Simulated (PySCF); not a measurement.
# CH₂F₄SeSi: core binding energies at several levels of theory, part 2 of 4

PySCF 2.14.0. Atoms count from 0.

### 5 Core-electron binding energies: PBE0, X2C

Job settings and geometry (Å):

```
{"job": {"kind": "xps", "xc": "PBE0"}, "charge": 0, "multiplicity": 1}
F      1.424896    -1.451299     0.102955
C      1.582464    -0.207634    -0.399647
Se     0.446930     1.113755     0.520144
Si    -1.461598     0.297696    -0.305407
F     -1.182530    -0.370165    -1.737658
F     -2.535715     1.469423    -0.486754
F     -2.158588    -0.816893     0.605204
H      2.610806     0.147291    -0.232501
H      1.331531    -0.199333    -1.469153
```

Level: delta-SCF UKS PBE0, pcX-2 on the ionised atom, pcseg-1 elsewhere, spin-free X2C.

The program printed:

```text
ground state, core basis on atom 0 (F), 156 functions
  cycle   1  E = -3151.59736369  |g| = 8.68e-01
  cycle   2  E = -3151.45256837  |g| = 1.31e+00
  cycle   3  E = -3151.72890677  |g| = 5.99e-02
  cycle   4  E = -3151.72949656  |g| = 3.04e-02
  cycle   5  E = -3151.72971268  |g| = 7.36e-03
  cycle   6  E = -3151.72971849  |g| = 2.19e-03
  cycle   7  E = -3151.72972066  |g| = 3.10e-04
  E(ground) = -3151.73124600 Eh
hole in F 1s of atom 0
  cycle   1  E = -3125.37553378  |g| = 2.60e+00
  cycle   2  E = -3125.01388071  |g| = 2.24e+00
  cycle   3  E = -3126.07649957  |g| = 6.04e-01
  cycle   4  E = -3126.19290131  |g| = 3.96e-01
  cycle   5  E = -3126.28006111  |g| = 4.10e-02
  cycle   6  E = -3126.28069663  |g| = 2.16e-02
  cycle   7  E = -3126.28087455  |g| = 5.38e-03
  cycle   8  E = -3126.28088571  |g| = 1.41e-03
  cycle   9  E = -3126.28088593  |g| = 4.78e-04
  E(ion) = -3126.28251111 Eh   <S^2> = 0.7559   hole on atom = 1.000   binding energy = 692.495 eV
ground state, core basis on atom 1 (C), 156 functions
  cycle   1  E = -3151.68301002  |g| = 8.92e-02
  cycle   2  E = -3151.68207429  |g| = 1.02e-01
  cycle   3  E = -3151.68374090  |g| = 1.59e-02
  cycle   4  E = -3151.68378229  |g| = 1.73e-03
  cycle   5  E = -3151.68378380  |g| = 3.77e-04
  E(ground) = -3151.68541917 Eh
hole in C 1s of atom 1
  cycle   1  E = -3140.32365715  |g| = 1.51e+00
  cycle   2  E = -3138.84501331  |g| = 2.22e+00
  cycle   3  E = -3140.75184490  |g| = 5.02e-01
  cycle   4  E = -3140.85168405  |g| = 2.92e-01
  cycle   5  E = -3140.88308952  |g| = 9.26e-02
  cycle   6  E = -3140.88614337  |g| = 1.40e-02
  cycle   7  E = -3140.88624437  |g| = 4.82e-03
  cycle   8  E = -3140.88626164  |g| = 2.85e-03
  cycle   9  E = -3140.88626692  |g| = 1.25e-03
  cycle  10  E = -3140.88626751  |g| = 5.65e-04
  cycle  11  E = -3140.88626865  |g| = 1.60e-04
  E(ion) = -3140.88793921 Eh   <S^2> = 0.7703   hole on atom = 1.000   binding energy = 293.814 eV
ground state, core basis on atom 3 (Si), 167 functions
  cycle   1  E = -3151.77407768  |g| = 2.19e-01
  cycle   2  E = -3151.77411173  |g| = 7.07e-02
  cycle   3  E = -3151.77425263  |g| = 6.05e-02
  cycle   4  E = -3151.77500450  |g| = 1.00e-02
  cycle   5  E = -3151.77502178  |g| = 1.61e-03
  cycle   6  E = -3151.77502092  |g| = 1.28e-04
  E(ground) = -3151.77711844 Eh
hole in Si 1s of atom 3
  cycle   1  E = -3082.78571427  |g| = 4.38e+00
  cycle   2  E = -3082.74512992  |g| = 2.16e+00
  cycle   3  E = -3083.27661104  |g| = 1.02e+00
  cycle   4  E = -3083.80831279  |g| = 2.83e-01
  cycle   5  E = -3083.83754020  |g| = 9.84e-02
  cycle   6  E = -3083.84124929  |g| = 2.57e-02
  cycle   7  E = -3083.84154817  |g| = 4.70e-03
  cycle   8  E = -3083.84155913  |g| = 2.41e-03
  cycle   9  E = -3083.84156192  |g| = 3.97e-04
  E(ion) = -3083.84362290 Eh   <S^2> = 0.7518   hole on atom = 1.000   binding energy = 1848.565 eV
hole in Si 2p of atom 3
  cycle   1  E = -3147.40882359  |g| = 1.23e+00
  cycle   2  E = -3147.18014807  |g| = 1.21e+00
  cycle   3  E = -3147.64930202  |g| = 3.80e-01
  cycle   4  E = -3147.72250568  |g| = 6.86e-02
  cycle   5  E = -3147.72364065  |g| = 3.85e-02
  cycle   6  E = -3147.72423888  |g| = 5.63e-03
  cycle   7  E = -3147.72425166  |g| = 9.61e-04
  cycle   8  E = -3147.72425200  |g| = 6.93e-04
  cycle   9  E = -3147.72425075  |g| = 2.11e-04
  E(ion) = -3147.72638445 Eh   <S^2> = 0.7527   hole on atom = 1.003   binding energy = 110.226 eV
  2p3/2 = 110.042 eV   2p1/2 = 110.661 eV
ground state, core basis on atom 4 (F), 156 functions
  cycle   1  E = -3151.73069223  |g| = 1.15e-01
  cycle   2  E = -3151.73039611  |g| = 6.40e-02
  cycle   3  E = -3151.73069000  |g| = 4.98e-02
  cycle   4  E = -3151.73107153  |g| = 3.96e-03
  cycle   5  E = -3151.73107392  |g| = 6.56e-04
  cycle   6  E = -3151.73107309  |g| = 1.81e-04
  E(ground) = -3151.73257709 Eh
hole in F 1s of atom 4
  cycle   1  E = -3125.37642995  |g| = 2.60e+00
  cycle   2  E = -3125.47432063  |g| = 2.00e+00
  cycle   3  E = -3126.24534549  |g| = 2.96e-01
  cycle   4  E = -3126.25721953  |g| = 2.13e-01
  cycle   5  E = -3126.27962057  |g| = 1.95e-02
  cycle   6  E = -3126.27969154  |g| = 1.10e-02
  cycle   7  E = -3126.27975145  |g| = 1.76e-03
  cycle   8  E = -3126.27975445  |g| = 6.00e-04
  cycle   9  E = -3126.27975432  |g| = 3.04e-04
  E(ion) = -3126.28114827 Eh   <S^2> = 0.7551   hole on atom = 1.000   binding energy = 692.569 eV
```

Wall time 23 s (1 thread of AMD EPYC 9R45, shared host); peak memory 0.75 GiB.

Binding energies by hole, beside the orbital energy of the ground state; the difference holds orbital relaxation and, for a density functional, its self-interaction error:

| hole | stands for | environment | ΔSCF (eV; 2p as the shell's mean) | −ε (eV) | ⟨S²⟩ |
| --- | --- | --- | --- | --- | --- |
| F1s on F0 | F0 | fluorine on an sp3 carbon | 692.50 | 675.4 | 0.756 |
| C1s on C1 | C1 | sp3 CH2 bonded to F and Se | 293.81 | 282.2 | 0.770 |
| Si1s on Si3 | Si3 | silicon bonded to 3 F, Se | 1848.56 | 1810.3 | 0.752 |
| Si2p on Si3 | Si3 | silicon bonded to 3 F, Se | 110.25 | 102.8 | 0.753 |
| F1s on F4 | F4, F5, F6 | fluorine bonded to Si | 692.57 | 675.4 | 0.755 |

Each hole run stands for the others of its class of like atoms.

With the spin-orbit splitting: Si3 2p3/2 110.04, 2p1/2 110.66 eV. The table gives each 2p level as the mean over the whole 2p shell (two parts 2p3/2, one part 2p1/2), which differs a little from the single hole in the log.

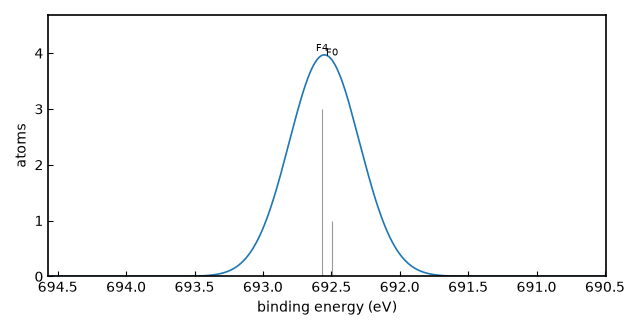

The F1s photoelectron lines, weighted by the number of atoms. Lines are broadened to a width of 0.60 eV (Gaussian).

### 6 Core holes by ΔSCF: PBE, X2C

Same as in step 5 but for these lines:

```diff
@@ -1,2 +1,2 @@
-{"job": {"kind": "xps", "xc": "PBE0"}, "charge": 0, "multiplicity": 1}
+{"job": {"kind": "xps", "xc": "PBE"}, "charge": 0, "multiplicity": 1}
 F      1.424896    -1.451299     0.102955
```

Method: delta-SCF UKS PBE, pcX-2 on the ionised atom, pcseg-1 elsewhere, spin-free X2C.

The program printed:

```text
ground state, core basis on atom 0 (F), 156 functions
  cycle   1  E = -3151.51203101  |g| = 8.91e-01
  cycle   2  E = -3151.10731635  |g| = 1.83e+00
  cycle   3  E = -3151.64430508  |g| = 1.09e-01
  cycle   4  E = -3151.64679376  |g| = 6.13e-02
  cycle   5  E = -3151.64771469  |g| = 1.79e-02
  cycle   6  E = -3151.64777838  |g| = 5.01e-03
  cycle   7  E = -3151.64777967  |g| = 1.38e-03
  cycle   8  E = -3151.64778085  |g| = 3.22e-04
  E(ground) = -3151.64992621 Eh
hole in F 1s of atom 0
  cycle   1  E = -3125.30071234  |g| = 2.61e+00
  cycle   2  E = -3123.83456345  |g| = 2.77e+00
  cycle   3  E = -3125.53057793  |g| = 1.02e+00
  cycle   4  E = -3125.96839751  |g| = 6.60e-01
  cycle   5  E = -3126.20627010  |g| = 9.68e-02
  cycle   6  E = -3126.20779841  |g| = 8.76e-02
  cycle   7  E = -3126.21038215  |g| = 1.58e-02
  cycle   8  E = -3126.21047947  |g| = 4.47e-03
  cycle   9  E = -3126.21049229  |g| = 1.67e-03
  cycle  10  E = -3126.21049346  |g| = 4.76e-04
  E(ion) = -3126.21278231 Eh   <S^2> = 0.7549   hole on atom = 1.000   binding energy = 692.180 eV
ground state, core basis on atom 1 (C), 156 functions
  cycle   1  E = -3151.60091940  |g| = 9.65e-02
  cycle   2  E = -3151.59865398  |g| = 1.32e-01
  cycle   3  E = -3151.60146536  |g| = 3.21e-02
  cycle   4  E = -3151.60164642  |g| = 3.61e-03
  cycle   5  E = -3151.60164929  |g| = 1.02e-03
  cycle   6  E = -3151.60164963  |g| = 2.24e-04
  E(ground) = -3151.60393345 Eh
hole in C 1s of atom 1
  cycle   1  E = -3140.26214009  |g| = 1.52e+00
  cycle   2  E = -3136.96446227  |g| = 2.80e+00
  cycle   3  E = -3140.01092461  |g| = 1.30e+00
  cycle   4  E = -3140.71485811  |g| = 5.64e-01
  cycle   5  E = -3140.80753480  |g| = 2.07e-01
  cycle   6  E = -3140.82358691  |g| = 6.65e-02
  cycle   7  E = -3140.82521630  |g| = 2.59e-02
  cycle   8  E = -3140.82547695  |g| = 5.48e-03
  cycle   9  E = -3140.82548834  |g| = 1.66e-03
  cycle  10  E = -3140.82548935  |g| = 8.20e-04
  cycle  11  E = -3140.82548862  |g| = 3.52e-04
  E(ion) = -3140.82782099 Eh   <S^2> = 0.7652   hole on atom = 1.000   binding energy = 293.233 eV
ground state, core basis on atom 3 (Si), 167 functions
  cycle   1  E = -3151.69026561  |g| = 2.80e-01
  cycle   2  E = -3151.68906676  |g| = 1.16e-01
  cycle   3  E = -3151.68806506  |g| = 1.27e-01
  cycle   4  E = -3151.69152063  |g| = 2.20e-02
  cycle   5  E = -3151.69159190  |g| = 5.29e-03
  cycle   6  E = -3151.69160065  |g| = 4.94e-04
  E(ground) = -3151.69455380 Eh
hole in Si 1s of atom 3
  cycle   1  E = -3082.74743412  |g| = 4.42e+00
  cycle   2  E = -3080.87477756  |g| = 3.06e+00
  cycle   3  E = -3082.29919042  |g| = 1.50e+00
  cycle   4  E = -3083.67781259  |g| = 5.58e-01
  cycle   5  E = -3083.75040172  |g| = 3.65e-01
  cycle   6  E = -3083.81013523  |g| = 1.04e-01
  cycle   7  E = -3083.81398237  |g| = 4.17e-02
  cycle   8  E = -3083.81483566  |g| = 2.23e-02
  cycle   9  E = -3083.81500607  |g| = 3.34e-03
  cycle  10  E = -3083.81500916  |g| = 2.23e-03
  cycle  11  E = -3083.81500939  |g| = 2.04e-04
  E(ion) = -3083.81791682 Eh   <S^2> = 0.7514   hole on atom = 1.000   binding energy = 1847.017 eV
hole in Si 2p of atom 3
  cycle   1  E = -3147.34540304  |g| = 1.24e+00
  cycle   2  E = -3146.25541996  |g| = 1.83e+00
  cycle   3  E = -3147.47302269  |g| = 5.49e-01
  cycle   4  E = -3147.65221645  |g| = 1.54e-01
  cycle   5  E = -3147.66411777  |g| = 6.43e-02
  cycle   6  E = -3147.66546202  |g| = 2.83e-02
  cycle   7  E = -3147.66579929  |g| = 4.72e-03
  cycle   8  E = -3147.66580517  |g| = 3.01e-03
  cycle   9  E = -3147.66581074  |g| = 4.52e-04
  E(ion) = -3147.66880603 Eh   <S^2> = 0.7517   hole on atom = 1.002   binding energy = 109.546 eV
  2p3/2 = 109.360 eV   2p1/2 = 109.986 eV
ground state, core basis on atom 4 (F), 156 functions
  cycle   1  E = -3151.64798489  |g| = 1.46e-01
  cycle   2  E = -3151.64641226  |g| = 1.12e-01
  cycle   3  E = -3151.64721756  |g| = 9.34e-02
  cycle   4  E = -3151.64861395  |g| = 1.19e-02
  cycle   5  E = -3151.64865099  |g| = 1.87e-03
  cycle   6  E = -3151.64864973  |g| = 6.48e-04
  cycle   7  E = -3151.64865009  |g| = 1.47e-04
  E(ground) = -3151.65082897 Eh
hole in F 1s of atom 4
  cycle   1  E = -3125.30319798  |g| = 2.62e+00
  cycle   2  E = -3124.79206427  |g| = 2.44e+00
  cycle   3  E = -3126.03389863  |g| = 5.69e-01
  cycle   4  E = -3126.04669675  |g| = 5.16e-01
  cycle   5  E = -3126.21026999  |g| = 5.62e-02
  cycle   6  E = -3126.21097308  |g| = 4.42e-02
  cycle   7  E = -3126.21161931  |g| = 8.92e-03
  cycle   8  E = -3126.21165551  |g| = 1.86e-03
  cycle   9  E = -3126.21165436  |g| = 1.07e-03
  cycle  10  E = -3126.21165475  |g| = 1.24e-04
  E(ion) = -3126.21368834 Eh   <S^2> = 0.7541   hole on atom = 1.000   binding energy = 692.180 eV
```

Wall time 8.9 s (1 thread of AMD EPYC 9R45, shared host); peak memory 0.63 GiB.

Binding energies by hole, beside the orbital energy of the ground state; the difference holds orbital relaxation and, for a density functional, its self-interaction error:

| hole | stands for | environment | ΔSCF (eV; 2p as the shell's mean) | −ε (eV) | ⟨S²⟩ |
| --- | --- | --- | --- | --- | --- |
| F1s on F0 | F0 | fluorine on an sp3 carbon | 692.18 | 661.3 | 0.755 |
| C1s on C1 | C1 | sp3 CH2 bonded to F and Se | 293.23 | 272.7 | 0.765 |
| Si1s on Si3 | Si3 | silicon bonded to 3 F, Se | 1847.02 | 1786.8 | 0.751 |
| Si2p on Si3 | Si3 | silicon bonded to 3 F, Se | 109.57 | 97.0 | 0.752 |
| F1s on F4 | F4, F5, F6 | fluorine bonded to Si | 692.18 | 661.3 | 0.754 |

Each hole run stands for the others of its class of like atoms.

With the spin-orbit splitting: Si3 2p3/2 109.36, 2p1/2 109.99 eV. The table gives each 2p level as the mean over the whole 2p shell (two parts 2p3/2, one part 2p1/2), which differs a little from the single hole in the log.

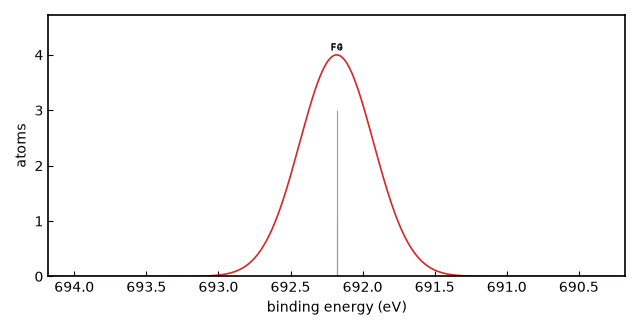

The F1s photoelectron lines, weighted by the number of atoms. Lines are broadened to a width of 0.60 eV (Gaussian).

### 7 X-ray photoelectron lines: HF, X2C

Same as in step 6 but for these lines:

```diff
@@ -1,2 +1,2 @@
-{"job": {"kind": "xps", "xc": "PBE"}, "charge": 0, "multiplicity": 1}
+{"job": {"kind": "xps", "xc": "HF"}, "charge": 0, "multiplicity": 1}
 F      1.424896    -1.451299     0.102955
```

Method: delta-SCF UKS HF, pcX-2 on the ionised atom, pcseg-1 elsewhere, spin-free X2C.

The program printed:

```text
ground state, core basis on atom 0 (F), 156 functions
  cycle   1  E = -3148.14706052  |g| = 9.00e-01
  cycle   2  E = -3148.27234997  |g| = 5.44e-01
  cycle   3  E = -3148.32304526  |g| = 5.93e-02
  cycle   4  E = -3148.32423954  |g| = 1.80e-02
  cycle   5  E = -3148.32437341  |g| = 5.35e-03
  cycle   6  E = -3148.32438698  |g| = 1.79e-03
  cycle   7  E = -3148.32438930  |g| = 5.47e-04
  cycle   8  E = -3148.32438948  |g| = 1.74e-04
  E(ground) = -3148.32438948 Eh
hole in F 1s of atom 0
  cycle   1  E = -3121.97569669  |g| = 2.56e+00
  cycle   2  E = -3122.63674622  |g| = 1.18e+00
  cycle   3  E = -3122.86970177  |g| = 8.61e-02
  cycle   4  E = -3122.87187617  |g| = 1.89e-02
  cycle   5  E = -3122.87215186  |g| = 8.52e-03
  cycle   6  E = -3122.87221270  |g| = 3.19e-03
  cycle   7  E = -3122.87222124  |g| = 1.05e-03
  cycle   8  E = -3122.87222252  |g| = 4.90e-04
  E(ion) = -3122.87222252 Eh   <S^2> = 0.7618   hole on atom = 1.000   binding energy = 692.589 eV
ground state, core basis on atom 1 (C), 156 functions
  cycle   1  E = -3148.27627509  |g| = 5.88e-02
  cycle   2  E = -3148.27664047  |g| = 3.46e-02
  cycle   3  E = -3148.27682396  |g| = 3.32e-03
  cycle   4  E = -3148.27682755  |g| = 6.77e-04
  cycle   5  E = -3148.27682786  |g| = 2.30e-04
  E(ground) = -3148.27682786 Eh
hole in C 1s of atom 1
  cycle   1  E = -3136.88825662  |g| = 1.48e+00
  cycle   2  E = -3137.16227772  |g| = 9.24e-01
  cycle   3  E = -3137.44359130  |g| = 1.52e-01
  cycle   4  E = -3137.45370197  |g| = 4.47e-02
  cycle   5  E = -3137.45498011  |g| = 2.22e-02
  cycle   6  E = -3137.45585296  |g| = 1.42e-02
  cycle   7  E = -3137.45652250  |g| = 7.33e-03
  cycle   8  E = -3137.45674269  |g| = 3.02e-03
  cycle   9  E = -3137.45677776  |g| = 1.21e-03
  cycle  10  E = -3137.45678196  |g| = 6.63e-04
  cycle  11  E = -3137.45678299  |g| = 3.54e-04
  E(ion) = -3137.45678299 Eh   <S^2> = 0.8282   hole on atom = 1.000   binding energy = 294.428 eV
ground state, core basis on atom 3 (Si), 167 functions
  cycle   1  E = -3148.37238707  |g| = 9.12e-02
  cycle   2  E = -3148.37326867  |g| = 1.88e-02
  cycle   3  E = -3148.37332931  |g| = 7.31e-03
  cycle   4  E = -3148.37334165  |g| = 1.90e-03
  cycle   5  E = -3148.37334281  |g| = 5.92e-04
  cycle   6  E = -3148.37334297  |g| = 1.38e-04
  E(ground) = -3148.37334297 Eh
hole in Si 1s of atom 3
  cycle   1  E = -3079.27581689  |g| = 4.32e+00
  cycle   2  E = -3080.15195922  |g| = 1.05e+00
  cycle   3  E = -3080.28160918  |g| = 2.10e-01
  cycle   4  E = -3080.29707941  |g| = 6.87e-02
  cycle   5  E = -3080.29891628  |g| = 1.14e-02
  cycle   6  E = -3080.29904858  |g| = 4.71e-03
  cycle   7  E = -3080.29908839  |g| = 1.57e-03
  cycle   8  E = -3080.29909454  |g| = 6.53e-04
  cycle   9  E = -3080.29909572  |g| = 3.51e-04
  E(ion) = -3080.29909572 Eh   <S^2> = 0.7540   hole on atom = 1.000   binding energy = 1852.395 eV
hole in Si 2p of atom 3
  cycle   1  E = -3144.00164229  |g| = 1.21e+00
  cycle   2  E = -3144.24167102  |g| = 4.79e-01
  cycle   3  E = -3144.30002465  |g| = 9.84e-02
  cycle   4  E = -3144.30393321  |g| = 2.77e-02
  cycle   5  E = -3144.30446196  |g| = 9.59e-03
  cycle   6  E = -3144.30458199  |g| = 4.42e-03
  cycle   7  E = -3144.30462749  |g| = 1.88e-03
  cycle   8  E = -3144.30463911  |g| = 9.17e-04
  cycle   9  E = -3144.30464236  |g| = 4.30e-04
  E(ion) = -3144.30464236 Eh   <S^2> = 0.7603   hole on atom = 1.002   binding energy = 110.715 eV
  2p3/2 = 110.531 eV   2p1/2 = 111.127 eV
ground state, core basis on atom 4 (F), 156 functions
  cycle   1  E = -3148.32672432  |g| = 4.32e-02
  cycle   2  E = -3148.32688237  |g| = 1.24e-02
  cycle   3  E = -3148.32690503  |g| = 5.67e-03
  cycle   4  E = -3148.32691029  |g| = 8.68e-04
  cycle   5  E = -3148.32691067  |g| = 2.91e-04
  E(ground) = -3148.32691067 Eh
hole in F 1s of atom 4
  cycle   1  E = -3121.97391840  |g| = 2.56e+00
  cycle   2  E = -3122.64401862  |g| = 1.15e+00
  cycle   3  E = -3122.85958943  |g| = 7.95e-02
  cycle   4  E = -3122.86119137  |g| = 2.06e-02
  cycle   5  E = -3122.86139473  |g| = 1.12e-02
  cycle   6  E = -3122.86146867  |g| = 3.07e-03
  cycle   7  E = -3122.86147651  |g| = 6.91e-04
  cycle   8  E = -3122.86147721  |g| = 3.66e-04
  E(ion) = -3122.86147721 Eh   <S^2> = 0.7608   hole on atom = 1.000   binding energy = 692.950 eV
```

Run time: 18 s. Hardware: 1 thread of AMD EPYC 9R45, shared host; peak memory 0.63 GiB.

The holes in one table. −ε is the ground-state orbital energy:

| hole | stands for | environment | ΔSCF (eV; 2p as the shell's mean) | −ε (eV) | ⟨S²⟩ |
| --- | --- | --- | --- | --- | --- |
| F1s on F0 | F0 | fluorine on an sp3 carbon | 692.59 | 717.0 | 0.762 |
| C1s on C1 | C1 | sp3 CH2 bonded to F and Se | 294.43 | 309.9 | 0.828 |
| Si1s on Si3 | Si3 | silicon bonded to 3 F, Se | 1852.39 | 1880.2 | 0.754 |
| Si2p on Si3 | Si3 | silicon bonded to 3 F, Se | 110.73 | 119.0 | 0.760 |
| F1s on F4 | F4, F5, F6 | fluorine bonded to Si | 692.95 | 717.1 | 0.761 |

Each hole run stands for the others of its class of like atoms.

With the spin-orbit splitting: Si3 2p3/2 110.53, 2p1/2 111.13 eV. The table gives each 2p level as the mean over the whole 2p shell (two parts 2p3/2, one part 2p1/2), which differs a little from the single hole in the log.

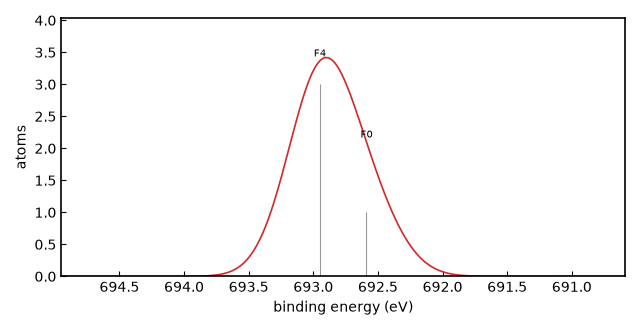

The F1s photoelectron lines, weighted by the number of atoms. Lines are broadened to a width of 0.60 eV (Gaussian).

(Continued in part 3 of 4.)
